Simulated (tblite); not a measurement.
**Frequency calculation of C₅H₁₀ClSi**

System: C₅H₁₀ClSi, multiplicity 2.
Method: GFN2-xTB harmonic vibrations, gas phase (tblite 0.8.0).

It belongs to a series of runs on one base structure; here: H added to sp2 C.

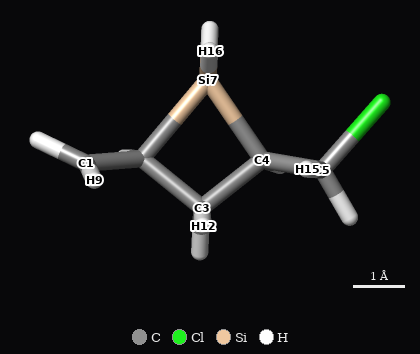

*The input geometry (stick view, seen at a tilt; atoms are numbered from 1 in the order of the input).*

Bond lengths as drawn: C–C 1.43 to 1.54 Å, C–Cl 1.79 Å, C–H 1.07 to 1.09 Å, C–Si 1.91 to 2.03 Å and H–Si 1.46 Å.

Key numbers

| quantity | value |
| --- | --- |
| outcome | converged |
| total energy | −598.1806 eV |
| zero-point energy | 81.2160 kcal/mol |
| hardware | 1 CPU thread, shared host |
| wall time | 0.69 s |
| peak memory | 0.17 GiB |

The input
```
{"job": {"kind": "ir", "xc": "GFN2-xTB", "basis": "xTB"}, "charge": 0, "multiplicity": 2}
C     -2.511420    -0.091614     0.253429
C     -1.390779     0.068851    -0.613310
C     -0.269721    -0.978225    -0.544196
C      0.979139    -0.081426    -0.644496
C      2.115131    -0.493578     0.263623
Cl     3.367206     0.779243     0.290995
Si    -0.007921     1.495361    -0.200565
H     -3.422620     0.449010     0.079257
H     -2.402857    -0.587236     1.200373
H     -1.698396     0.263486    -1.641960
H     -0.339468    -1.733362    -1.327586
H     -0.296417    -1.487122     0.419760
H      1.349073    -0.055593    -1.672090
H      2.604742    -1.409819    -0.071264
H      1.778817    -0.616347     1.293579
H      0.018636     1.855090     1.211254
H      0.119857     2.635311    -1.098371
```

The first line tells a small driver script what to run in tblite; the rest is the geometry in Å.

Run as:
```bash
OMP_NUM_THREADS=1 python <driver script> task.json out
```

What the program printed
```
mode    cm-1     km/mol
  1      43.9      1.64
  2      66.6      2.44
  3     149.9      2.34
  4     219.0      0.56
  5     286.2      0.35
  6     309.6      2.62
  7     337.2      0.23
  8     352.3      1.34
  9     395.6      7.86
 10     453.7     27.36
 11     491.4     47.74
 12     549.2     29.94
 13     579.8    203.50
 14     589.2     38.89
 15     668.4     23.91
 16     731.6     47.20
 17     755.5    153.69
 18     877.7      2.46
 19     903.2     11.97
 20     925.8     10.81
 21     983.5     18.70
 22    1021.8      5.24
 23    1073.6      1.69
 24    1098.3      4.18
 25    1125.3      9.11
 26    1151.0      4.60
 27    1216.8      4.97
 28    1227.1     17.87
 29    1238.4      2.99
 30    1265.0      6.19
 31    1309.7      5.73
 32    1333.5      5.57
 33    1431.4      3.04
 34    1452.1      0.92
 35    1489.8      1.24
 36    2316.3    283.93
 37    2318.6    239.80
 38    2942.6     23.07
 39    2951.5     10.96
 40    2959.5     13.52
 41    2973.8      2.83
 42    2980.8     70.93
 43    2994.9     33.31
 44    3117.3     20.66
 45    3152.6     51.04
```

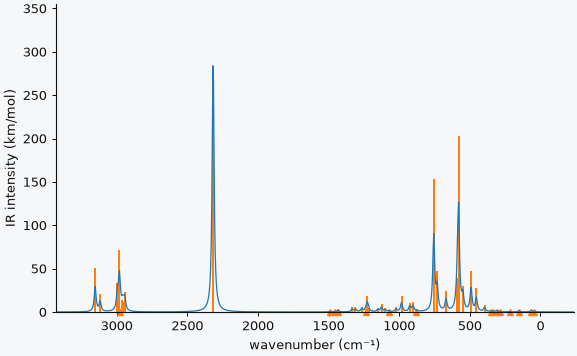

*Harmonic infrared spectrum, unscaled: sticks (degenerate modes added up, dark ones marked on the axis) with a Lorentzian envelope of 16 cm⁻¹ full width, scaled to the tallest stick.*

45 modes from 44 to 3153 cm⁻¹, none imaginary. The strongest line is at 2316 cm⁻¹ (284 km/mol).

Hardware used: one thread of Arm Neoverse V1. The machine was shared with other jobs.
